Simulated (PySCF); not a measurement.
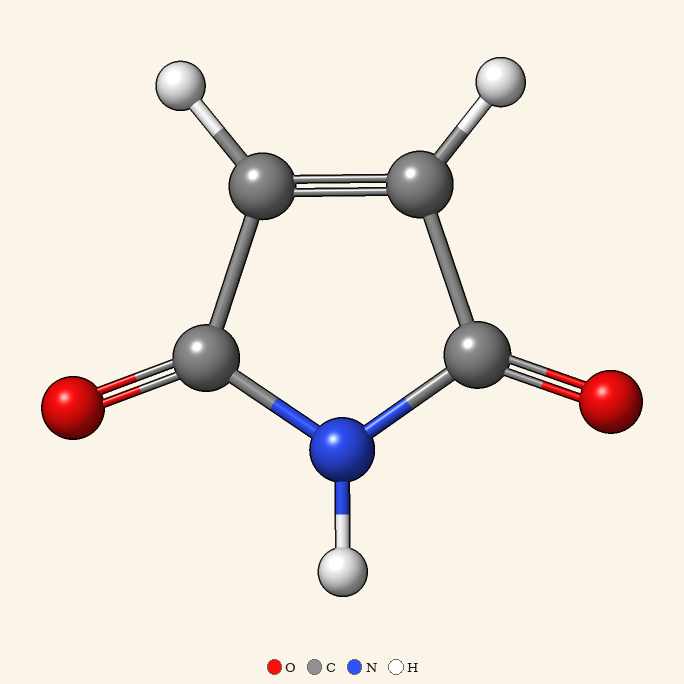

Rendered structure (ball-and-stick style). Multiple sticks mark multiple bonds (one Kekulé form).

Count the atoms of each element.

C₄H₃NO₂, 10 atoms: 4 carbon, 3 hydrogen, 1 nitrogen and 2 oxygen.

Name functional groups in it.

Among them: amide, alkene.

How many bonds of each kind are drawn?

3 C–C, 2 C–O, 2 C–N, 2 C–H, 1 N–H.

Describe its rings.

Independent rings (smallest set): 1 of 5 members.

What is the point group of this geometry?

C2v.

The parts below concern this one geometry. Atoms keep their numbers from picture to picture. Computed geometry: PBE0-D3(BJ)/def2-SVP optimisation. No frequency run is at hand to confirm it as a minimum.

Ring current

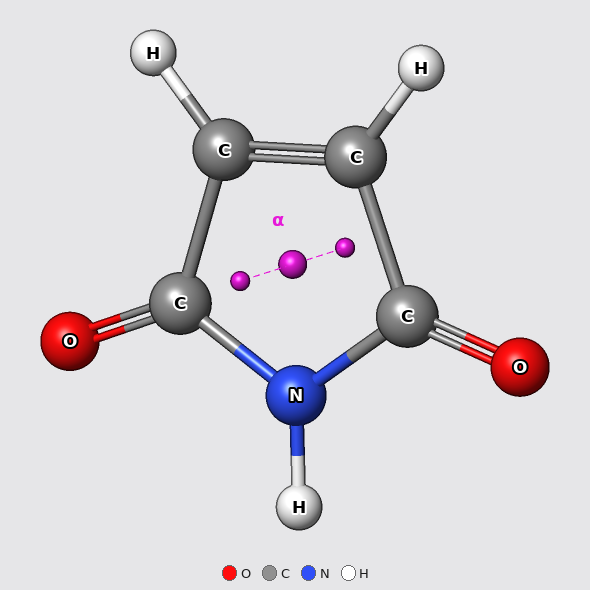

The small points mark where nucleus-independent chemical shifts (NICS) were computed: at the centre of each lettered ring and 1 Å above and below it. No frequency run is at hand to confirm it as a minimum. Properties computed with GIAO PBE0/pcSseg-1 NMR shielding, non-relativistic, IEF-PCM dimethylsulfoxide (PySCF 2.14.0).

Give NICS(0), NICS(1) and the out-of-plane component NICS(1)zz for each ring (means of the two sides).

| ring | members | NICS(0) | NICS(1) | NICS(1)zz |
| --- | --- | --- | --- | --- |
| α | C4N | 1.5 | −2.1 | −0.1 |

Values in ppm.

What do the values say about the ring currents?

Ring α: weak, as in a non-aromatic ring. NICS is one index among several.

Electronic properties

No frequency run is at hand to confirm it as a minimum. Properties computed with ωB97X-D/pcSseg-1 in chloroform (IEF-PCM) (PySCF 2.14.0).

Predict the main results.

- dipole moment: 1.92 D
- HOMO energy (Kohn–Sham orbital): −10.07 eV
- LUMO energy (Kohn–Sham orbital): −0.99 eV
- HOMO–LUMO gap: 9.08 eV

NMR shielding

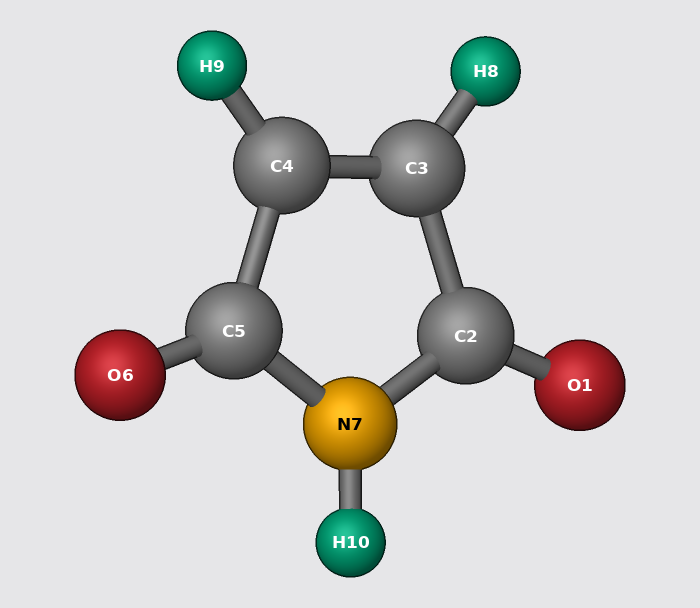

No frequency run is at hand to confirm it as a minimum. Properties computed with GIAO PBE0/pcSseg-1 NMR shielding, non-relativistic, IEF-PCM chloroform (PySCF 2.14.0). Principal shieldings σ11 ≤ σ22 ≤ σ33, span Ω = σ33 − σ11, skew κ = 3(σiso − σ22)/Ω.

Give the shielding tensors of the O atoms.

| atom | σ11 | σ22 | σ33 | σiso | Ω | κ |
| --- | --- | --- | --- | --- | --- | --- |
| O1, O6 | −582.7 | −224.5 | 344.1 | −154.4 | 926.8 | 0.23 |

Shieldings and span in ppm.

Excitation

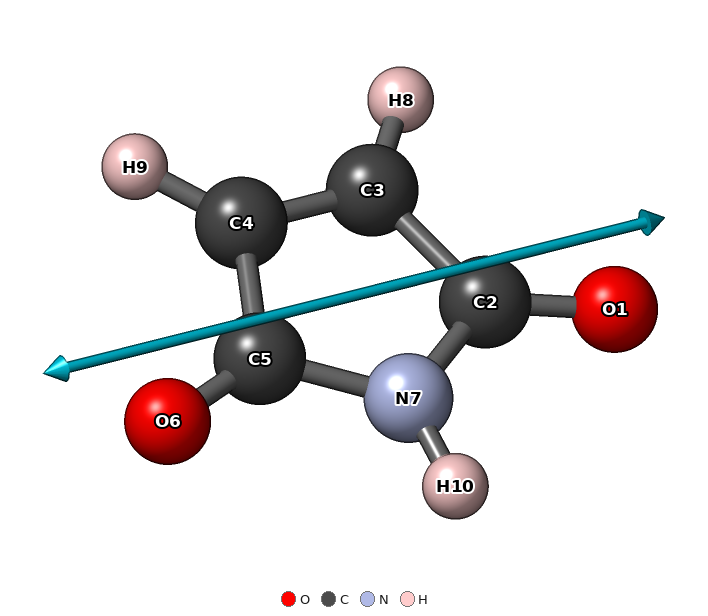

The double arrow shows the direction of the transition dipole to excited singlet state 4 (its length means nothing). No frequency run is at hand to confirm it as a minimum. Level of theory: TDDFT B3LYP/def2-SVPD, vertical, IEF-PCM dimethylsulfoxide (non-equilibrium linear response), core orbitals frozen in the response (PySCF 2.14.0).

How is the transition polarised?

In the molecular plane, nearly parallel to the C3–C4 bond.

Where does the transition lie, and how strong is it?

5.66 eV (219 nm), oscillator strength 0.46, mainly HOMO−3 → LUMO (weight 0.95); transition dipole 4.64 D.

Wall time of the runs with 10 atoms in the input: PBE0/pcSseg-1 NMR shielding (2 runs), 8.9 to 10 s each; wB97X-D/pcSseg-1 NMR shielding, 11 s; TDDFT B3LYP/def2-SVPD, 15 s; PBE0-D3(BJ)/def2-SVP geometry optimisation, 16 s. They ran on one thread (processor not recorded). Each time covers all that its run computed.
